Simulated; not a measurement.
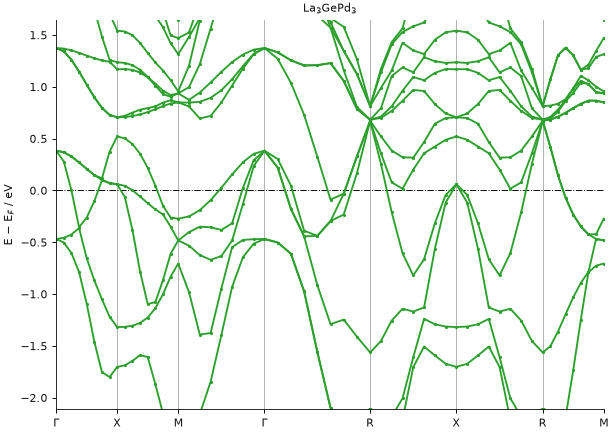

Figure made from data computed with an electronic-structure code.

Band structure. Energies are counted from the Fermi level. The path runs straight from each named point to the next.

Question: Which Bravais lattice do the labels of the path belong to?

Answer: A simple cubic lattice: the path Γ–X–M–Γ–R–X–R–M runs through the special points of its Brillouin zone.

Input of the run:

```
crystal:
  lattice:
    - [5.601383, 0.0, 0.0]
    - [0.0, 5.601383, 0.0]
    - [0.0, 0.0, 5.601383]
  atoms:
    - { symbol: La, position: [0.5, 0.5, 0.0] }
    - { symbol: La, position: [0.0, 0.5, 0.5] }
    - { symbol: La, position: [0.5, 0.0, 0.5] }
    - { symbol: Pd, position: [0.5, 0.0, 0.0] }
    - { symbol: Pd, position: [0.0, 0.5, 0.0] }
    - { symbol: Pd, position: [0.0, 0.0, 0.5] }
    - { symbol: Ge, position: [0.5, 0.5, 0.5] }
  symmetry: { tolerance: 0.0003 }
kpoints:
  mp_grid: { grid: [6, 6, 6], shift: [0, 0, 0] }
  band_path:
    path:
      - [0.0, 0.0, 0.0]
      - [0.0, 0.5, 0.0]
      - [0.5, 0.5, 0.0]
      - [0.0, 0.0, 0.0]
      - [0.5, 0.5, 0.5]
      - [0.0, 0.5, 0.0]
      - [0.5, 0.5, 0.5]
      - [0.5, 0.5, 0.0]
    npoints: 8
magnetization:
  spin_polarized: false
scf:
  occupations: { method: gaussian, width: 0.0294 }
  lower_state_search: "off"
  max_iter: 200
hamiltonian:
  pseudopotentials: { kind: paw }
  xc: pbe
basis:
  ecutwfc: 420
  fft_grid_basis: typed
output:
  forces: true
  stress: true
  eigenvalues: true
  bader: true
  populations: true
  elf: true
  write_potential: true
  volumetric_format: npy
  dos:
    e_range: [-12, 8]
    de: 0.05
    projected: { site_lists: { Ge: [Ge], La: [La], Pd: [Pd] } }
checkpoint:
  read: saved_state
```

Question: Does this material conduct, going by its bands?

Answer: A metal: bands cross the Fermi level along this path.

Question: On which lines of the path do bands cross the Fermi level?

Answer: Bands cross the Fermi level on every line of the path.

Question: Which levels at M lie nearest to the Fermi level?

Answer: At M the nearest levels lie 0.27 eV below and 0.85 eV above the Fermi level.

The structure was built from a prototype or by substitution, so it need not be a known phase. The cell is at 14 GPa in this functional.

The run behind this (7 atoms in its input) took 1.8 min (wall time) on one thread (processor not recorded). The program was a development build.
